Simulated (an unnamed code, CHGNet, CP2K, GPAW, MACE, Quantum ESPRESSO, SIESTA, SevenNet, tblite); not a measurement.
**Running twisted Ti2CO2 MXene bilayer, 38.21° (70 atoms) with tblite**

Wanted: tblite inputs and outputs for twisted Ti2CO2 MXene bilayer, 38.21° (70 atoms), checked against a plane-wave reference.

Method: the method is named at each step, in tblite 0.8.0.

## Step 1: The starting structure

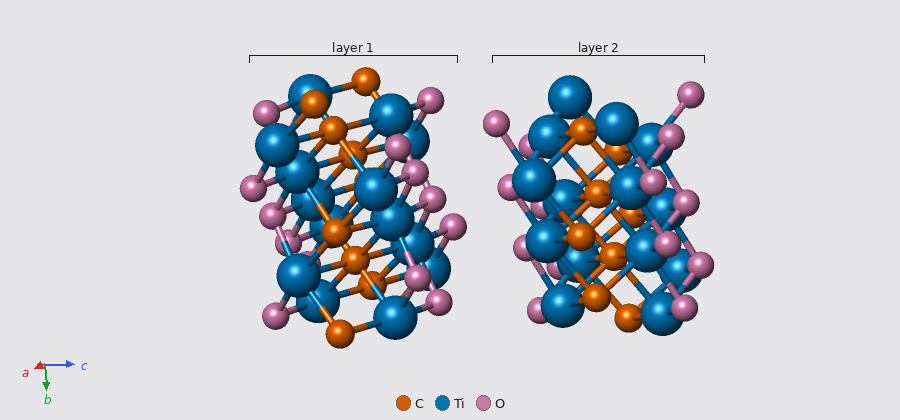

Start, viewed from the side, with the c axis across the page; carbon orange, titanium blue, oxygen pink. Some periodic images of atoms are drawn too.

The cell holds 70 atoms: 14 C, 28 Ti and 28 O. Its edges and angles: a = 8.017 Å, b = 8.017 Å, c = 23.800 Å, α = 90.0°, β = 90.0°, γ = 120.0°. It derives from Ti2CO2 (Ti2CO2 MXene). Ti2CO2 MXene (a = 3.03 Å) under Ti2CO2 MXene (a = 3.03 Å), bilayer, commensurate cell of 7 unit cells a layer, twist 38.21 deg; facing planes 2.92 Å apart; 12 Å of vacuum; layers as built, displaced by a Gaussian of 0.01 Å. Then every atom was moved at random, 0.03 Å r.m.s. a Cartesian component. Regions: layer 1, 35 atoms (7 C, 14 Ti and 14 O); layer 2, 35 atoms (7 C, 14 Ti and 14 O). Vacuum lies along c.

The yardstick, on the same geometry:

| Property | Result |
| --- | --- |
| method | Kohn-Sham DFT, PBE, PAW, plane waves (unnamed code); cutoff 420 eV, Γ point, fermi-dirac smearing of 0.05 eV; PAW set soft_2 |
| r.m.s. force component | 0.4749 eV/Å |
| longest force | 1.655 eV/Å |
| spacing of highest filled and lowest empty level | 0.398 eV |
| SCF cycles | 11 |
| time | 22 s on 4 threads of Arm Neoverse V1, shared host |
| CPU time | 85 s |

## Step 2: GFN1-xTB

Method: GFN1-xTB tight binding, diagonalisation.

File run.py:

```python
import numpy as np
from ase.io import read
from tblite.ase import TBLite

atoms = read("structure.xyz")
atoms.calc = TBLite(method="GFN1-xTB", electronic_temperature=580, accuracy=1.0, max_iterations=250, mixer_damping=0.1, verbosity=1)
energy = atoms.get_potential_energy()
forces = atoms.get_forces()
print(f"energy {energy:.6f} eV")
print("forces (eV/A)")
for i, (a, f) in enumerate(zip(atoms, forces)):
    print(f"{i:4d} {a.symbol:2s} {f[0]:10.5f} {f[1]:10.5f} {f[2]:10.5f}")
print("charges (e)")
print(np.array2string(atoms.get_charges(), precision=4, suppress_small=True, max_line_width=110, threshold=100000))
```

File structure.xyz:

```xyz
70
Lattice="8.01660 0.00000 0.00000 -4.00830 6.94258 0.00000 0.00000 0.00000 23.80000" Properties=species:S:1:pos:R:3 pbc="T T T"
C -3.99688 6.94001 8.22028
Ti 0.57030 1.65164 9.54713
Ti 1.75724 0.29242 6.92413
O 1.72934 0.36810 10.43273
O 0.56092 1.65900 5.96880
C -0.55222 2.93525 8.20386
Ti -0.00685 4.65646 9.57807
Ti 1.15078 3.31300 6.88962
O 1.15162 3.25697 10.38703
O 0.04541 4.67798 5.96785
C -1.15114 5.96263 8.19315
Ti 3.42245 0.67260 9.59854
Ti 0.54421 6.28838 6.92509
O 0.53739 6.27880 10.45463
O 3.45407 0.66892 5.96476
C 2.30225 1.92261 8.27336
Ti 2.89235 3.70713 9.53285
Ti 4.00998 2.28827 6.96745
O 4.01940 2.26168 10.40917
O 2.84393 3.67144 6.03187
C 1.69836 5.00442 8.23004
Ti 2.30858 6.58650 9.51119
Ti 3.43599 5.32524 6.89914
O 3.50361 5.33864 10.38822
O 2.27010 6.59899 6.01212
C 5.21091 0.97758 8.23908
Ti 5.70064 2.61950 9.57284
Ti 6.91159 1.28979 6.92128
O 6.88017 1.30312 10.43630
O 5.72377 2.64429 6.00165
C 4.60169 3.96255 8.22028
Ti -2.88409 5.59954 9.52071
Ti -1.68192 4.31391 6.90581
O -1.68204 4.27996 10.45796
O -2.87700 5.53615 5.97523
C 5.77051 3.88576 15.58733
Ti 4.65628 2.55431 16.84635
Ti 4.07003 4.17041 14.27810
O 4.05119 4.20623 17.78860
O 4.66807 2.58903 13.32871
C 3.43315 5.83031 15.59352
Ti 2.29808 4.54163 16.85992
Ti 1.75010 6.21569 14.29737
O 1.75824 6.22881 17.85119
O 2.33536 4.51608 13.34799
C 2.95989 2.87728 15.56710
Ti 1.75419 1.54209 16.89372
Ti 1.17832 3.25433 14.24168
O 1.23408 3.24455 17.80073
O 1.74501 1.64616 13.40107
C 5.20057 0.89261 15.54307
Ti 0.07091 6.54637 16.89729
Ti 3.51985 1.20801 14.25525
O 3.48349 1.15948 17.78288
O 0.00313 6.50686 13.31872
C 0.60950 4.87022 15.57758
[... 10 atom lines left out ...]
Ti -2.83435 5.54157 16.90062
Ti 0.65852 0.30415 14.30261
O 0.59030 0.18446 17.81882
O -2.82457 5.46881 13.36632
```

Launch:

```console
$ OMP_NUM_THREADS=1 python run.py > output.txt
```

The program printed:

```text
------------------------------------------------------------
  cycle        total energy    energy error   density error
------------------------------------------------------------
      1     -164.4227245689  -1.6455804E+02   1.3055623E+00
      2     -179.7926141568  -1.5369890E+01   1.0146876E+00
      3     -167.2075818792   1.2585032E+01   1.2245682E+00
      4     -185.2888615444  -1.8081280E+01   6.0654443E-01
      5     -80.20888024386   1.0507998E+02   8.0480658E-01
      6     -175.7118278240  -9.5502948E+01   5.5761781E-01
      7     -7.959641104960   1.6775219E+02   9.6236568E-01
      8     -191.5700746357  -1.8361043E+02   8.1068334E-01
      9     -99.97003519110   9.1600039E+01   6.7050505E-01
     10     -193.4882189276  -9.3518184E+01   4.6790406E-01
     11     -191.1384341618   2.3497848E+00   4.0887798E-01
     12     -193.2198685612  -2.0814344E+00   3.1055410E-01
     13     -194.1628501934  -9.4298163E-01   2.6294151E-01
     14     -194.4627686964  -2.9991850E-01   2.4330934E-01
     15     -197.0940284069  -2.6312597E+00   2.3852234E-01
     16     -197.4152641900  -3.2123578E-01   2.2797897E-01
     17     -197.5260102419  -1.1074605E-01   1.9831597E-01
     18     -197.7149712227  -1.8896098E-01   1.5788312E-01
     19     -197.5673422430   1.4762898E-01   1.3731438E-01
     20     -197.9414777079  -3.7413546E-01   1.0908809E-01
     21     -197.9712226531  -2.9744945E-02   9.7423029E-02
     22     -197.9579069958   1.3315657E-02   9.1957067E-02
     23     -198.0315453114  -7.3638316E-02   7.4442931E-02
     24     -198.0688828678  -3.7337556E-02   6.5172862E-02
[...]
42     -198.1600108614  -1.4021019E-05   2.8947922E-04
     43     -198.1600149112  -4.0498651E-06   1.4730042E-04
     44     -198.1600152884  -3.7719317E-07   8.2500975E-05
     45     -198.1600157677  -4.7922376E-07   6.8936287E-05
     46     -198.1600157090   5.8698674E-08   5.3650288E-05
     47     -198.1600158039  -9.4885110E-08   3.8416903E-05
     48     -198.1600157844   1.9491580E-08   2.8120196E-05
     49     -198.1600158781  -9.3699555E-08   1.6545428E-05
------------------------------------------------------------
energy -5392.208687 eV
forces (eV/A)
   0 C     0.13369   -0.29844   -0.10666
   1 Ti   -0.27493    0.37956    0.49512
   2 Ti    0.08663    0.40252   -0.18695
   3 O     0.23230   -0.28661   -0.69781
   4 O     0.10963    0.06857    1.17468
   5 C     0.00841    0.27267    0.05137
   6 Ti   -0.20552   -0.05929    0.52653
   7 Ti   -0.12687   -0.20159   -0.40932
   8 O     0.08099    0.27213   -0.48843
   9 O    -0.12626   -0.29062    1.15065
  10 C     0.16935   -0.27687    0.19464
  11 Ti   -0.30908    0.13372    0.59616
  12 Ti    0.11933    0.08167   -0.47778
  13 O     0.09535   -0.27852   -0.97355
  14 O    -0.14299   -0.00583    1.27540
  15 C     0.14411    0.29017   -0.77139
  16 Ti   -0.45217   -0.12598   -0.11127
  17 Ti    0.23864   -0.00550   -0.39128
  18 O     0.10259    0.11330   -0.49723
  19 O    -0.04592   -0.13183    1.05999
  20 C     0.26111   -0.56420    0.28424
  21 Ti   -0.26884    0.61059    0.22295
  22 Ti    0.06585   -0.04565   -0.75637
  23 O    -0.12173   -0.43860   -0.37279
[...]
62 Ti   -0.07386   -0.32348   -0.80010
  63 O     0.03282    0.04983   -1.11921
  64 O     0.16471   -0.12513    1.34947
  65 C    -0.30877    0.04880   -0.46511
  66 Ti   -0.29596    0.21885    0.61643
  67 Ti    0.04830   -0.11945   -0.44271
  68 O     0.22210    0.00661   -1.09861
  69 O     0.17020    0.21456    0.90608
charges (e)
[-0.4071  0.6732  0.6375 -0.4539 -0.4586 -0.4136  0.6804  0.6851 -0.4582 -0.4516 -0.4235  0.6839  0.663
 -0.4523 -0.4514 -0.4018  0.639   0.6532 -0.451  -0.4587 -0.4147  0.6353  0.6776 -0.4473 -0.4538 -0.4054
  0.6694  0.6621 -0.4527 -0.4609 -0.4064  0.6423  0.6718 -0.4567 -0.4528 -0.4151  0.6575  0.6694 -0.4573
 -0.4547 -0.4125  0.6585  0.6419 -0.4494 -0.4575 -0.4142  0.6768  0.681  -0.4572 -0.4564 -0.4117  0.6848
  0.6585 -0.4554 -0.4541 -0.4339  0.6565  0.6765 -0.4538 -0.4479 -0.4167  0.6375  0.6262 -0.46   -0.4538
 -0.4117  0.6847  0.6344 -0.451  -0.4609]
```

Banners, paths, timers and routine set-up lines are dropped from the logs unmarked, and long logs keep their key lines alone; longer cuts are marked.

Numbers from this run, and their distance from the reference:

```
r.m.s. force component                  : 0.4696 eV/Å
r.m.s. difference of force components   : 552.4 meV/Å
longest difference of force vectors     : 1840 meV/Å
force difference over r.m.s. force      : 116.3 %
slope of forces against the reference's : 0.3126
correlation of force components         : 0.3162
```

Length of the force difference by element (eV/Å):

```csv
element,atoms,mean,most
C,14,0.31,0.44
O,28,1.1,1.8
Ti,28,0.83,1.6
```

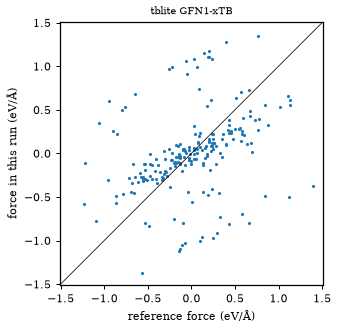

Force components against those of the reference; the line marks equality.

A closer look about C16, picked at random: 9 atoms, nearest first, numbered in the order of the input, with positions taken from that point.

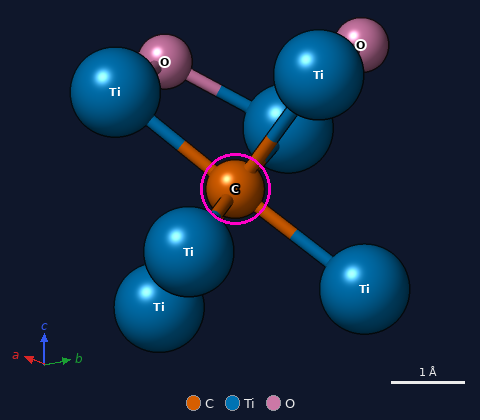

The atoms of the table, within 2.8 Å (arrows a, b, c point along x, y, z); some may hide others; the central atom is ringed.

```csv
atom,x,y,z,distance (Å),bonds,Mulliken charge (e),Fx,Fy,Fz (eV/Å)
C16,0.00,0.00,0.00,0.00,6,-0.40,0.14,0.29,-0.77
Ti12,1.12,-1.25,1.33,2.14,6,0.68,-0.31,0.13,0.60
Ti2,-1.73,-0.27,1.27,2.17,6,0.67,-0.27,0.38,0.50
Ti18,1.71,0.37,-1.31,2.18,6,0.65,0.24,-0.01,-0.39
Ti3,-0.55,-1.63,-1.35,2.19,6,0.64,0.09,0.40,-0.19
Ti17,0.59,1.78,1.26,2.26,6,0.64,-0.45,-0.13,-0.11
Ti8,-1.15,1.39,-1.38,2.27,6,0.69,-0.13,-0.20,-0.41
O4,-0.57,-1.55,2.16,2.72,3,-0.45,0.23,-0.29,-0.70
O9,-1.15,1.33,2.11,2.75,3,-0.46,0.08,0.27,-0.49
```

Atoms are counted from 1 here, from 0 in the log.

Forces lie 116 % from the reference's.

## Step 3: Results

```json
{
 "force difference from the reference": "tblite GFN1-xTB, 116 %"
}
```

In words: Tight binding differs by 116 % (tblite GFN1-xTB); it is another model, with fitted parameters of its own, and the xTB methods hold dispersion (tblite GFN1-xTB, at 116 %: too far off to be of use). Periodic xTB results under one method name differ between programs and library versions. The reference's PBE has no dispersion term, which matters for the binding between molecules or layers. The runs have no spin polarisation, so moments on Ti can't form, and no Hubbard term. The electronic-structure runs sample only Γ, in a cell whose shortest periodic width is 7 Å.

[Also dropped from logs without a mark: logging warnings of Python, and SIESTA's first energy breakdown and zero terms.]

[Logs are printed without paths, hosts, clocks, repeated set-up lines and the standing remarks that a program may print on its own settings, such as how far it seeks lower states.]

[Hosts, paths, dates, database ids (printed as entryN), source tags and the programs' standing remarks are cut or masked in the printed files.]

[This study's Quantum ESPRESSO runs used version 7.5.]
